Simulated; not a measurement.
# What SrZrO3 (model cell, started as cubic perovskite with Zr in the octahedra) distorts into, part 3 of 3

Aim: this structure of SrZrO3 (model cell, started as cubic perovskite with Zr in the octahedra) is to be tested for unstable modes, and one is followed downhill.

DFT PBEsol, scalar-relativistic, plane waves, PAW; PAW set soft_1.

So far. Step 4 (The mode frozen in, largest atomic shift 0.45 Å): The run ends at a pressure of -3.31 GPa, with forces up to 0.045 eV/Å. Step 5 (Energy along the mode, all amplitudes (two of the runs …): The lowest of the steps tried is at 0.45 Å, 34.7 meV/atom below the parent; the bottom of the well need not coincide with a step.

The structure was built from a prototype and need not be the compound's stable phase.

## (6) Relaxing from the distorted cell (continued)

Relaxation path:

| step | energy less that of the first step (eV) | largest force component (eV/Å) | pressure (GPa) | volume (Å³) |
| --- | --- | --- | --- | --- |
| 1 | 0.0000 | 0.0453 | -3.31 | 281.75 |
| 2 | -0.1455 | 0.0453 | 2.08 | 271.33 |
| 3 | -0.1621 | 0.0056 | 0.12 | 274.36 |
| 4 | -0.1626 | 0.0023 | 0.00 | 274.49 |
| 5 | -0.1626 | 0.0000 | 0.00 | 274.48 |
| 6* | -0.1521 | 0.0002 | -0.08 | 274.48 |
| 7 | -0.1525 | 0.0002 | 0.00 | 274.32 |
| 8* | -0.1521 | 0.0002 | 0.00 | 274.32 |

Relaxation steps marked * repeat the geometry before them on a plane-wave basis chosen anew for their cell, so energy and pressure can jump there.

Forces are held to the 16 operations that the run works with; a distortion that breaks them can't arise in this run.

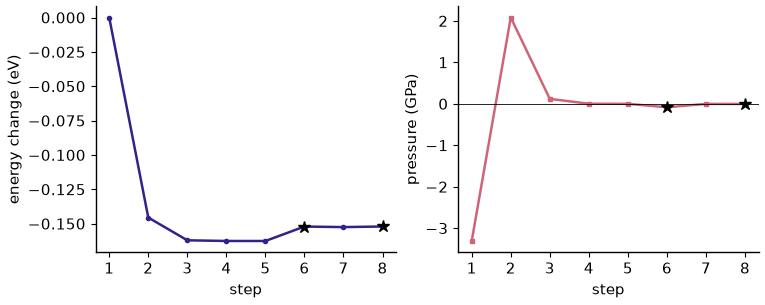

Energy and pressure along the relaxation. Stars mark steps on a basis chosen anew.

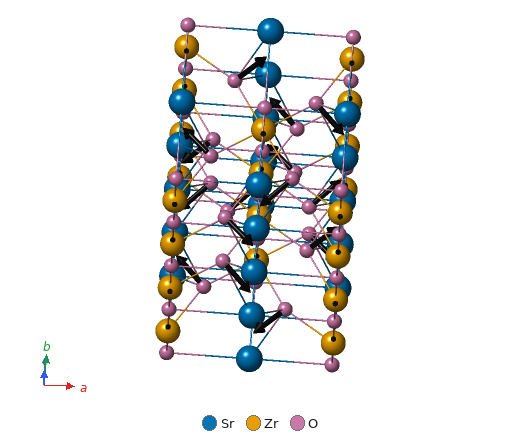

Displacements in the relaxation, exaggerated, measured against the changing cell; the longest in the cell stands for 0.04 Å. Some periodic images of atoms are drawn too.

| conventional cell, symmetrised | before | after | change |
| --- | --- | --- | --- |
| a (Å) | 5.840 | 5.738 | -1.8 % |
| b (Å) | 5.840 | 5.738 | -1.8 % |
| c (Å) | 16.519 | 16.662 | +0.9 % |
| volume (Å³/atom) | 14.09 | 13.72 | -2.6 % |

The atoms that moved most (Å, as changes of fractional coordinates times the final cell):

| atom | dx | dy | dz | length |
| --- | --- | --- | --- | --- |
| O11 | 0.004 | 0.042 | 0.000 | 0.042 |
| O14 | -0.004 | 0.000 | 0.042 | 0.042 |
| O13 | -0.004 | 0.000 | -0.042 | 0.042 |
| O9 | -0.004 | -0.042 | 0.000 | 0.042 |
| O12 | 0.004 | -0.042 | 0.000 | 0.042 |
| O15 | 0.004 | 0.000 | 0.042 | 0.042 |
| O16 | 0.004 | 0.000 | -0.042 | 0.042 |
| O10 | -0.004 | 0.042 | 0.000 | 0.042 |

Final coordinates:

```cif
data_structure
_symmetry_space_group_name_H-M 'P 1'
_symmetry_Int_Tables_number 1
_cell_length_a 5.7382
_cell_length_b 5.7382
_cell_length_c 9.2665
_cell_angle_alpha 71.963
_cell_angle_beta 71.963
_cell_angle_gamma 90.000
_cell_volume 274.32
loop_
_atom_site_label
_atom_site_type_symbol
_atom_site_fract_x
_atom_site_fract_y
_atom_site_fract_z
_atom_site_occupancy
Sr1 Sr 0.25000 0.25000 0.50000 1
Sr2 Sr 0.75000 0.75000 0.50000 1
Sr3 Sr 0.00000 0.00000 0.00000 1
Sr4 Sr 0.50000 0.50000 0.00000 1
Zr5 Zr 0.37481 0.87481 0.25037 1
Zr6 Zr 0.87481 0.37481 0.25037 1
Zr7 Zr 0.12519 0.62519 0.74963 1
Zr8 Zr 0.62519 0.12519 0.74963 1
O9 O 0.18438 0.18438 0.25053 1
O10 O 0.56508 0.56508 0.25053 1
O11 O 0.81562 0.81562 0.74947 1
O12 O 0.43492 0.43492 0.74947 1
O13 O 0.68438 0.06508 0.25053 1
O14 O 0.06508 0.68438 0.25053 1
O15 O 0.31562 0.93492 0.74947 1
O16 O 0.93492 0.31562 0.74947 1
O17 O 0.50000 0.00000 0.00000 1
O18 O 0.00000 0.50000 0.00000 1
O19 O 0.25000 0.75000 0.50000 1
O20 O 0.75000 0.25000 0.50000 1
```

Numbers from this step:

- pressure: -0.003720 GPa
- gap on the k-mesh: 3.467 eV
- volume per atom: 13.72 Å³

The distorted start has space group I4/mcm; the relaxation ends in I4/mcm.

## (7) The new phase in its own primitive cell

The relaxed structure is symmetrised, reduced to its primitive cell and relaxed tightly, as its phonons need.

Input file input.yaml:

```yaml
crystal:
  lattice:
    - [-2.8691228476, 2.8691228476, 8.3308928343]
    - [2.8691228476, -2.8691228476, 8.3308928343]
    - [2.8691228476, 2.8691228476, -8.3308928343]
  atoms:
    - { symbol: Sr, position: [0.25, 0.75, 0.5] }
    - { symbol: Sr, position: [0.75, 0.25, 0.5] }
    - { symbol: Sr, position: [0.5, 0.0, 0.5] }
    - { symbol: Sr, position: [0.0, 0.5, 0.5] }
    - { symbol: Zr, position: [0.6251870472, 0.6251870472, 0.0] }
    - { symbol: Zr, position: [0.1251870472, 0.1251870472, 0.0] }
    - { symbol: Zr, position: [0.8748129528, 0.8748129528, 0.0] }
    - { symbol: Zr, position: [0.3748129528, 0.3748129528, 0.0] }
    - { symbol: O, position: [0.9349159318, 0.4349159318, 0.1193007649] }
    - { symbol: O, position: [0.3156151669, 0.8156151669, 0.8806992351] }
    - { symbol: O, position: [0.0650840682, 0.5650840682, 0.8806992351] }
    - { symbol: O, position: [0.6843848331, 0.1843848331, 0.1193007649] }
    - { symbol: O, position: [0.8156151669, 0.9349159318, 0.5] }
    - { symbol: O, position: [0.4349159318, 0.3156151669, 0.5] }
    - { symbol: O, position: [0.1843848331, 0.0650840682, 0.5] }
    - { symbol: O, position: [0.5650840682, 0.6843848331, 0.5] }
    - { symbol: O, position: [0.5, 0.5, 0.0] }
    - { symbol: O, position: [0.0, 0.0, 0.0] }
    - { symbol: O, position: [0.75, 0.75, 0.0] }
    - { symbol: O, position: [0.25, 0.25, 0.0] }
kpoints:
  mp_grid: { grid: [6, 6, 6] }
hamiltonian:
  xc: pbesol
  pseudopotentials: { kind: paw, paw: { folder: soft_1 }, xc_functional: pbe }
scf:
  occupations: { method: fixed }
output:
  forces: true
  stress: true
  eigenvalues: true
relax:
  adjacent_minimum: "off"
  f_tol: 0.001
  max_steps: 60
  cell: { stress_tol: 0.01 }
```

Launch:

```
dft run input.yaml --threads 4 --pin off --max-ram 16384MiB --backend cpu --events-out ev --progress --plain --runs-dir out
```

Numbers of over 12 decimals in the logs are rounded to 6 here.

Log:

```text
[...]
- { symbol: O, position: [0.6843848331, 0.1843848331, 0.119301] }
    - { symbol: O, position: [0.815615, 0.934916, 0.5] }
    - { symbol: O, position: [0.4349159318, 0.3156151669, 0.5] }
    - { symbol: O, position: [0.184385, 0.065084, 0.5] }
    - { symbol: O, position: [0.5650840682, 0.6843848331, 0.5] }
    - { symbol: O, position: [0.5, 0.5, 0.0] }
    - { symbol: O, position: [0.0, 0.0, 0.0] }
    - { symbol: O, position: [0.750000, 0.750000, 0.0] }
    - { symbol: O, position: [0.25, 0.25, 0.0] }
[key lines of the parts left out:]
SCF converged after 7 iterations
Free energy (F): -37250.283358 eV
Fermi energy:    9.078227 eV
P = ⅓ Tr σ = -0.0043 GPa (-0.043 kbar)
```

It took 47 s on 4 threads of Arm Neoverse V1, shared host; peak memory 1.3 GiB; 3.1 min of CPU time.

Little changed from the start: no atom moved by 0.005 Å and no cell edge by 0.1 %.

This step gave:

```
pressure           : -0.004307 GPa
direct gap on mesh : 3.546 eV
```

The largest force component left is 0.16 meV/Å and the pressure is -0.004 GPa, within the tolerances set. The cell now holds 13.72 Å³/atom.

## (8) The phases reached

The phases reached along the modes that were followed are set side by side.

Energies are those of the first relaxation, on the mesh of the frozen mode; space group, volume and gap are those of the last relaxation. Phases, by row:

| mode frozen in | space group | energy from parent (meV/atom) | volume (Å³/atom) | gap on mesh (eV) | lowest zone-centre optical mode (cm⁻¹) | largest shift (Å) |
| --- | --- | --- | --- | --- | --- | --- |
| parent | Pm-3m | 0 | 14.09 | 3.313 | – | – |
| q = (-0.5, -0.5, -0.5), 183i cm⁻¹ | I4/mcm | -46.31 | 13.7 | 3.713 | -87.3 | 0.492 |
| q = (-0.5, -0.5, -0.5), 183i cm⁻¹ | R-3c | -49.22 | 13.73 | 3.705 | -47.8 | 0.408 |
| q = (-0.5, -0.5, -0.5), 183i cm⁻¹ | Imma | -52.18 | 13.7 | 3.597 | 72.6 | 0.496 |
| q = (0.25, -0.5, -0.5), 177i cm⁻¹ | I4/mcm | -42.26 | 13.72 | 3.467 | – | 0.484 |

## (9) Summary of results

| Property | Result |
| --- | --- |
| unstable mode of the parent | q = (0.25, -0.5, -0.5), 177i cm⁻¹ |
| depth at the lowest point sampled | 34.7 meV/atom |
| largest atomic shift at that point | 0.45 Å |
| space group reached (within 0.01 Å) | I4/mcm |
| energy gained over the parent (first relaxation, on the mesh of the frozen mode) | 42.3 meV/atom |
| volume per atom, phase reached | 13.7 Å³ |
| gap on the k-mesh, phase reached | 3.47 eV |

Along this mode the structure falls into I4/mcm, 42.3 meV/atom below the parent. At the parent's cell the well is 34.66 meV/atom deep on the steps tried, with its lowest point at a shift of 0.45 Å. Relaxing atoms and cell changes the gain by +7.60 meV/atom against the lowest step (energies at zero smearing). The modes of the phase reached were not computed on this path. Of the 4 patterns followed to their end from this parent, this one ends 9.92 meV/atom above the lowest, Imma. Each path keeps the symmetry of its pattern, so a lower phase may lie along a pattern not tried. The PAW files were made for PBE and serve the other functionals too. The starting cell was built on a prototype and not taken from a measurement, so the phase need not exist.

[Logs are printed without paths, hosts, clocks, repeated set-up lines and the standing remarks that a program may print on its own settings, such as how far it seeks lower states.]

[Hosts, paths, dates, database ids (printed as entryN), source tags and the programs' standing remarks are cut or masked in the printed files.]
